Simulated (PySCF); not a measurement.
NMR shielding calculation of C6H6N2S

The run: NMR shielding calculation of C6H6N2S. Method and program: GIAO PBE0/def2-SVPD NMR shielding, non-relativistic, gas phase (PySCF 2.14.0).

The geometry comes from this level: GFN2-xTB. Figures and captions count atoms from 1; the log counts them from 0 in places.

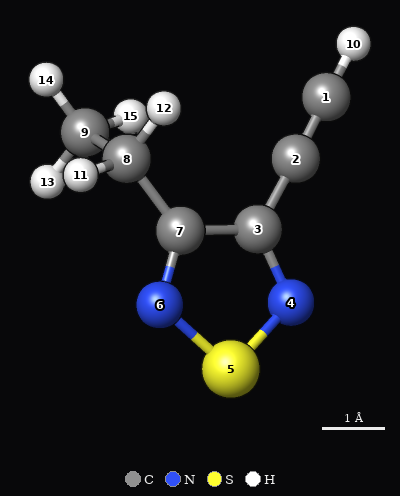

Fig. 1: The structure (ball-and-stick view, seen at a tilt; atoms are numbered from 1 in the order of the input). Bond lengths as drawn: C–C 1.20 to 1.53 Å, C–H 1.05 to 1.09 Å, C–N 1.31 to 1.32 Å and N–S 1.62 to 1.63 Å.

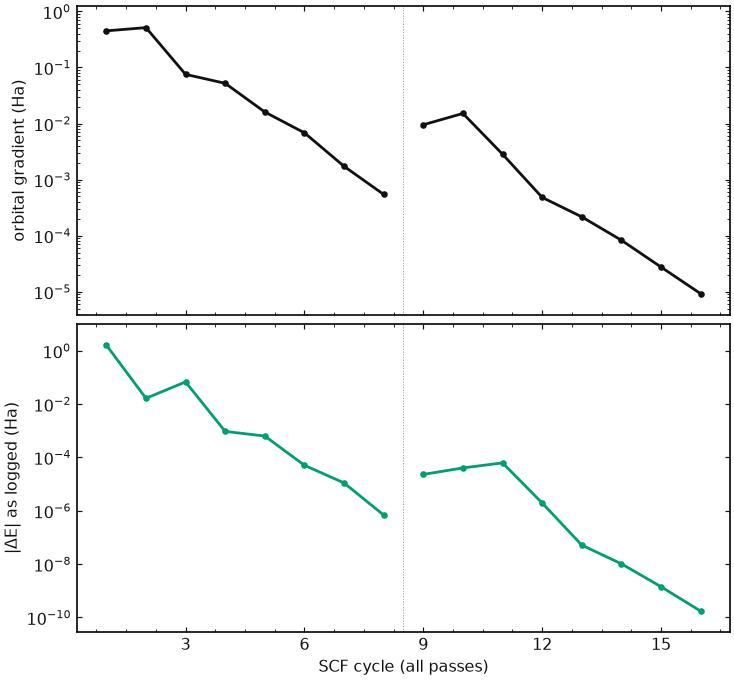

Fig. 2: Convergence of the self-consistent field: orbital gradient and size of the energy change against the SCF cycle. The dotted line marks the change from a coarse to the final integration grid. The first 8 cycles use a coarse grid, the final grid takes over at cycle 9, and the field converges after 16 cycles in all.

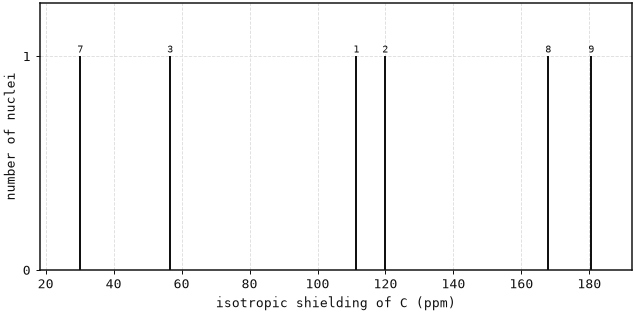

Fig. 3: Isotropic shieldings of the carbon nuclei in this fixed geometry, labelled by atom number; shielding grows to the right, so chemical shift grows to the left. The least shielded is C7 (30.2 ppm), the most shielded C9 (180.6 ppm).

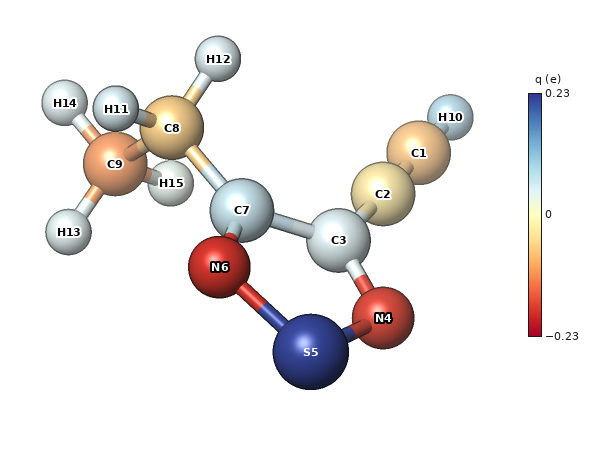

Fig. 4: Hirshfeld charges, as the colour of each atom (ball-and-stick view, seen at a tilt; atoms are numbered from 1 in the order of the input). By element: C −0.11 to +0.07, N −0.18 to −0.17, S +0.22 and H +0.03 to +0.10 e.

The input and output of the run follow.

Input file
```
{"job": {"kind": "nmr", "xc": "PBE0", "basis": "def2-SVPD", "pop": true}, "charge": 0, "multiplicity": 1}
C      2.054471    -1.593024     1.158411
C      1.665384    -0.509614     0.815664
C      1.174373     0.739931     0.397398
N      1.714467     1.880622     0.785640
S      0.901211     3.108625     0.117444
N     -0.177716     2.202265    -0.698002
C      0.058445     0.931640    -0.478423
C     -0.782542    -0.149271    -1.060389
C     -1.706679    -0.741182     0.005754
H      2.402398    -2.534496     1.463358
H     -1.373934     0.267319    -1.876455
H     -0.130431    -0.933477    -1.453116
H     -2.367845     0.027030     0.400103
H     -2.312892    -1.533787    -0.424940
H     -1.123125    -1.154592     0.825640
```

The first line tells a small driver script what to run in PySCF; the rest is the geometry in Å.

Launched with:
```bash
OMP_NUM_THREADS=1 python <driver script> task.json out
```

What the program printed
```
coarse grid: 13984 points
cycle   1  E = -738.8340011382  dE =  1.624e+00  |g| = 4.498e-01  |ddm| = 1.365e+01
cycle   2  E = -738.8176564857  dE =  1.634e-02  |g| = 5.133e-01  |ddm| = 2.658e+00
cycle   3  E = -738.8850255826  dE = -6.737e-02  |g| = 7.535e-02  |ddm| = 1.173e+00
cycle   4  E = -738.8859628521  dE = -9.373e-04  |g| = 5.213e-02  |ddm| = 2.319e-01
cycle   5  E = -738.8865921478  dE = -6.293e-04  |g| = 1.605e-02  |ddm| = 1.069e-01
cycle   6  E = -738.8866424842  dE = -5.034e-05  |g| = 6.827e-03  |ddm| = 3.977e-02
cycle   7  E = -738.8866534570  dE = -1.097e-05  |g| = 1.727e-03  |ddm| = 1.445e-02
cycle   8  E = -738.8866541415  dE = -6.845e-07  |g| = 5.440e-04  |ddm| = 4.158e-03
final grid: 133216 points
cycle   9  E = -738.9667728408  dE = -2.289e-05  |g| = 9.505e-03  |ddm| = 1.774e-01
cycle  10  E = -738.9667327984  dE =  4.004e-05  |g| = 1.513e-02  |ddm| = 4.502e-02
cycle  11  E = -738.9667947891  dE = -6.199e-05  |g| = 2.838e-03  |ddm| = 2.852e-02
cycle  12  E = -738.9667967349  dE = -1.946e-06  |g| = 4.815e-04  |ddm| = 5.341e-03
cycle  13  E = -738.9667967860  dE = -5.110e-08  |g| = 2.165e-04  |ddm| = 1.049e-03
cycle  14  E = -738.9667967961  dE = -1.016e-08  |g| = 8.295e-05  |ddm| = 4.832e-04
cycle  15  E = -738.9667967975  dE = -1.407e-09  |g| = 2.757e-05  |ddm| = 1.935e-04
cycle  16  E = -738.9667967977  dE = -1.708e-10  |g| = 9.225e-06  |ddm| = 7.600e-05
converged SCF energy = -738.9667967977

GIAO shielding tensors (ppm)
atom      isotropic    diamagn.    paramagn.     s11        s22        s33       span
  0 C      111.435     265.553    -154.118     52.347     71.056    210.902    158.555
  1 C      119.938     156.601     -36.663     32.164     34.653    292.996    260.832
  2 C       56.643     277.169    -220.526     -7.444     51.228    126.146    133.590
  3 N     -108.127     275.052    -383.179   -369.457   -165.114    210.189    579.646
  4 S      108.544    1054.000    -945.456    -10.375    151.235    184.770    195.145
  5 N      -86.471     281.056    -367.528   -315.350   -140.356    196.292    511.642
  6 C       30.206     259.766    -229.560    -24.956    -10.437    126.009    150.965
  7 C      167.917     264.647     -96.729    155.386    167.456    180.910     25.524
  8 C      180.575     251.806     -71.232    171.767    177.539    192.419     20.652
  9 H       28.911      46.201     -17.290     24.449     25.710     36.574     12.125
 10 H       28.646      27.079       1.567     23.833     27.657     34.447     10.614
 11 H       28.631      29.335      -0.705     25.224     27.632     33.036      7.812
 12 H       30.822      26.535       4.287     26.452     29.348     36.665     10.213
 13 H       30.515      23.544       6.971     26.586     27.272     37.688     11.102
 14 H       30.068      28.808       1.260     24.271     30.602     35.332     11.061
```

Key numbers

| quantity | value |
| --- | --- |
| outcome | converged |
| total energy | −738.966797 hartree |
| HOMO | −7.40 eV |
| LUMO | −1.87 eV |
| dipole moment | 2.13 D |
| isotropic shielding, C | 30.2 to 180.6 ppm |
| isotropic shielding, N | −108.1 to −86.5 ppm |
| isotropic shielding, S | 108.5 ppm |
| isotropic shielding, H | 28.6 to 30.8 ppm |
| hardware | 1 CPU thread, shared host |
| wall time | 34 s |
| peak memory | 0.91 GiB |

Settings chosen away from the usual ones: PBE0/def2-SVPD.

Hardware: one thread of Arm Neoverse V2. The machine was shared with other jobs.
